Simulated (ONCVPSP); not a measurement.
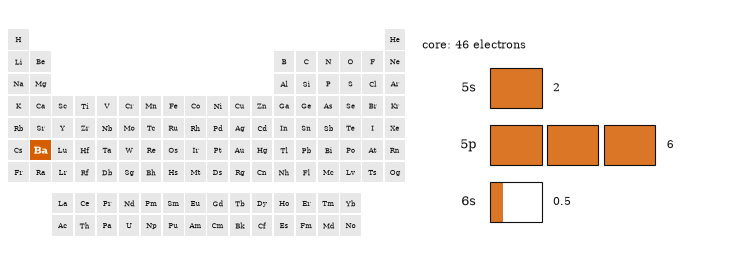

*Left, the place of barium in the periodic table; right, the valence shells of the reference configuration: a box for each of the 2l + 1 orbitals, shaded by the share of the shell that is filled, with the electron count at the right. The shells are those of the unaltered input.*

## Ba: pseudopotential generation

Barium (Ba, Z = 56), core [Kr] 4d10, reference valence 5s2 5p6 6s0.5 (an ion of charge +1.5), valence charge 10. (This line and the method describe the unaltered input from which the odd one was made.) Level asked for: ONCV potential, LDA (Perdew-Wang 92), scalar-relativistic, made with ONCVPSP 4.0.1.

**Input**
```
# ATOM AND REFERENCE CONFIGURATION
# atsym  z   nc   nv     iexc    psfile
  Ba 56.00    9    3  -001012      upf
#
#   n    l    f
    1    0    2.00
    2    0    2.00
    2    1    6.00
    3    0    2.00
    3    1    6.00
    3    2   10.00
    4    0    2.00
    4    1    6.00
    4    2   10.00
    5    0    2.00
    5    1    6.00
    6    0    0.50
#
# PSEUDOPOTENTIAL AND OPTIMIZATION
# lmax
    2
#
#   l,   rc,      ep,       ncon, nbas, qcut
    0    2.90    0.00    3    6    5.40
    1    2.55    0.00    3    6    6.60
    2    2.30    0.19    2    7    4.20
#
# LOCAL POTENTIAL
# lloc, lpopt,  rc(5),   dvloc0
    2    5    2.30    0.00
#
# VANDERBILT-KLEINMAN-BYLANDER PROJECTORs
# l, nproj, debl
    0    2    4.00
    1    2    1.30
    2    0    3.60
#
# MODEL CORE CHARGE
# icmod, fcfact, rcfact
    0    0.00    0.00
#
# LOG DERIVATIVE ANALYSIS
# epsh1, epsh2, depsh
   -3.00    5.00    0.02
#
# OUTPUT GRID
# rlmax, drl
    6.00    0.01
#
# TEST CONFIGURATIONS
# ncnf
    4
# nvcnf
#   n    l    f
    3
    5    0    2.00
    5    1    6.00
    6    0    2.00
#
    3
    5    0    2.00
    5    1    6.00
    6    0    1.00
#
    3
    5    0    2.00
    5    1    6.00
    6    0    0.00
#
    4
    5    0    2.00
    5    1    6.00
    6    0    1.50
    5    2    0.50
#
```

Run as:
```bash
oncvpsp.x < Ba.dat > Ba.out
```

**Log (extracts)**
```
ONCVPSP  (Optimized Norm-Conservinng Vanderbilt PSeudopotential)
scalar-relativistic version 4.0.1

ONCVPSP  (Optimized Norm-Conservinng Vanderbilt PSeudopotential)
scalar-relativistic version 4.0.1 03/01/2019

While it is not required under the terms of the GNU GPL, it is
suggested that you cite D. R. Hamann, Phys. Rev. B 88, 085117 (2013)
in any publication utilizing these pseudopotentials.

test_data: must have 3 <= ncon <= 5, l=   2
ERROR: test_data found   1 ERROR; stopping
```

**Outcome**

```tsv
quantity	value
outcome	refused by the program
hardware	1 CPU thread, shared host
```

**Diagnosis**

The input is odd on purpose: ncon of l = 2 set to 2. The generator stopped with the message “test_data: must have 3 <= ncon <= 5, l= 2”.

Cost: the ONCVPSP run behind this lasted 0.01 s of wall time on one thread (processor not recorded).
